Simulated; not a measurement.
# Blue phosphorene 4 layers from above and from the side

Blue phosphorene 4 layers; a = 3.248 Å in the plane. Cell and atoms were relaxed with PBE with D3(BJ) dispersion.

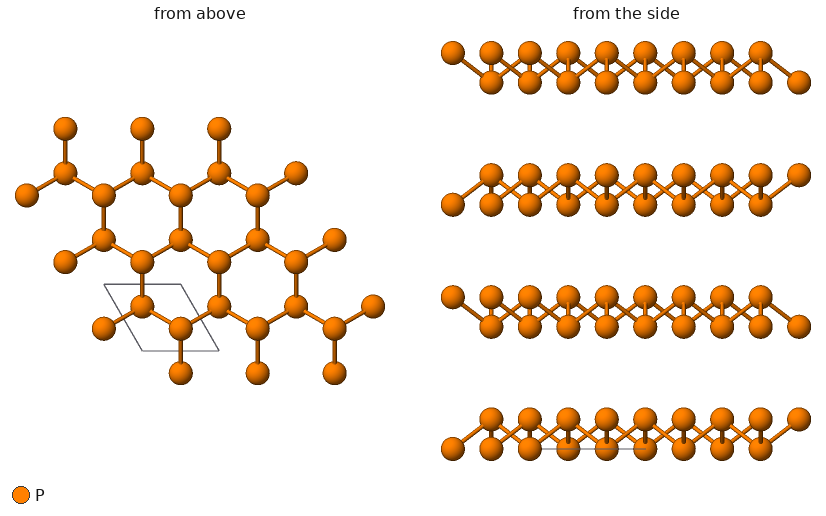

Four layers lie on one another. The gap between them, from the highest nuclei of one to the lowest of the next, measures 3.90 or 3.91 Å, and no bonds cross it. Atoms on its two sides lie straight above one another. Around each P lie three P, 2.25 Å away.

Run time: 5.5 min on 2 threads of Arm Neoverse N1, shared host (cell relaxation, PBE-D3(BJ), P, 8 atoms, k-mesh 12×12×1, cutoff 420 eV).
